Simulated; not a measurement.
# A thicker film of AlN (10-10) from four thinner ones

In a field along its normal an insulating film takes a dipole p. Written as a length, p/(ε₀AE), it should grow by 1 − 1/ε for each ångström added.

**Method.** Plane waves with PAW datasets (the program's set soft_2), PBEsol; wurtzite films relaxed at a bulk in-plane lattice constant near the measured one, then held in weak fields of both signs with a dipole correction (A is the cell's area, E the outer field).

| run | distance between the outer atoms (Å) | p/(ε₀AE) (Å) |
| --- | --- | --- |
| 3 units | 6.212 | 7.234 |
| 4 units | 8.911 | 9.331 |
| 5 units | 11.610 | 11.427 |
| 6 units | 14.309 | 13.524 |
| 8 units | 19.704 | ? |

Q: Estimate the withheld value from the rows shown.

A least-squares line through the 4 rows shown has slope 0.7768 and intercept 2.4086; no row lies more than 0.001 Å off it. That slope means ε = 1/(1 − 0.7768) = 4.48. At 19.704 it gives 0.7768 × 19.704 + 2.4086 = 17.715 Å, beyond the rows fitted. Rounding and scatter of the rows alone allow about ±0.002 Å there.

The run itself gives 17.720 Å: a miss of +0.005 Å, or 0.0 % of the value. The length is met to within 1 %, though ε is more sensitive than the length: the two thickest films give ε = 4.50.

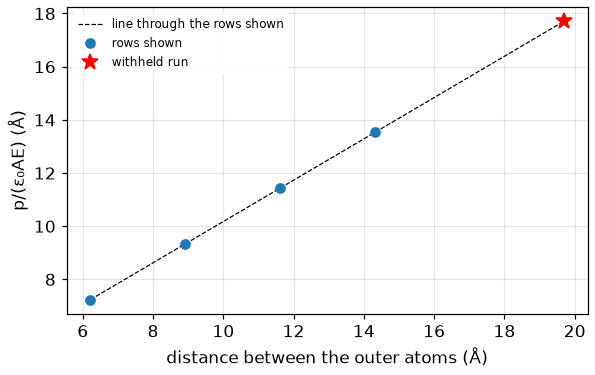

The fit and the withheld run.

Caveats: This is the electronic response alone. A unit is one step of the cut along the normal (a plane, a pair of planes or a cell), and the layers relax along it, away from their bulk spacing where the functional's lattice constant differs from the one held.

Measured cost of this study's runs, whether or not they are used above (PBEsol, AlN, k-mesh 8×6×1, cutoff 420 eV), all on 4 threads of Arm Neoverse V1, shared host:

| run | atoms | runs | wall time |
| --- | --- | --- | --- |
| relaxation of atoms | 12 | 3 | 25 to 44 s each |
| SCF | 12 | 3 | 11 to 12 s each |
| relaxation of atoms | 16 | 1 | 71 s |
| SCF | 16 | 3 | 18 to 20 s each |
| relaxation of atoms | 20 | 3 | 62 s to 1.7 min each |
| SCF | 20 | 3 | 26 to 31 s each |
| relaxation of atoms | 24 | 3 | 93 s to 2.5 min each |
| SCF | 24 | 3 | 39 to 46 s each |
| relaxation of atoms | 32 | 1 | 4.4 min |
| SCF and DOS | 32 | 1 | 76 s |
| SCF | 32 | 2 | 80 s each |
